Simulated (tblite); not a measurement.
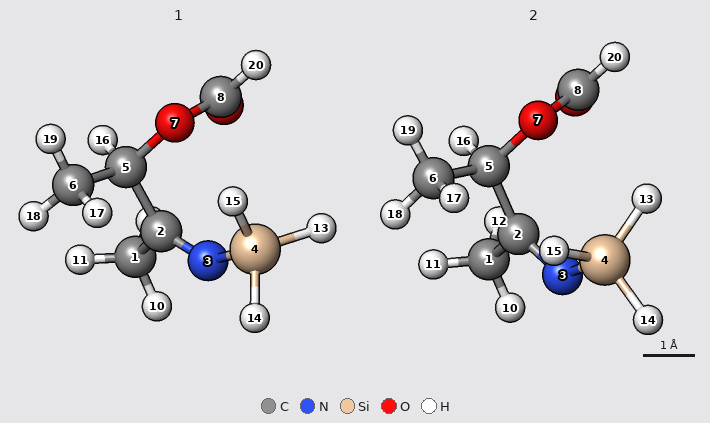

Two geometries of C5H11NO2Si, drawn at one scale. One is the start of a relaxation, the other its converged end. Style: ball-and-stick. Shown from a free direction.

Method: GFN2-xTB geometry optimisation, gas phase (tblite 0.8.0). 

**Which geometry has the lower energy?**

Structure 1 is the relaxed one. Over 151 geometry steps the energy falls by 10.1 kcal/mol. The largest move after the best rigid fit is that of an H atom, 1.18 Å. By element the largest moves are H 1.18 Å, N 0.28 Å, O 0.25 Å, Si 0.24 Å, C 0.20 Å. Near-neighbour distances that change, for instance: C–N 1.309 → 1.247 Å, C–O 1.228 → 1.196 Å, C–O 1.349 → 1.319 Å, C–C 1.519 → 1.494 Å. Bond angles that change, for instance: C–N–Si 125.8° → 137.8°, N–Si–H 109.0° → 120.7°, N–Si–H 108.4° → 101.0°. Groups turn about N–Si by about 45°.

The GFN2-xTB geometry optimisation behind this (20 atoms in its input) needed 1 s of wall time on one thread of Arm Neoverse V2, with a peak memory of 0.18 GiB. The host was shared, so the time is rough.
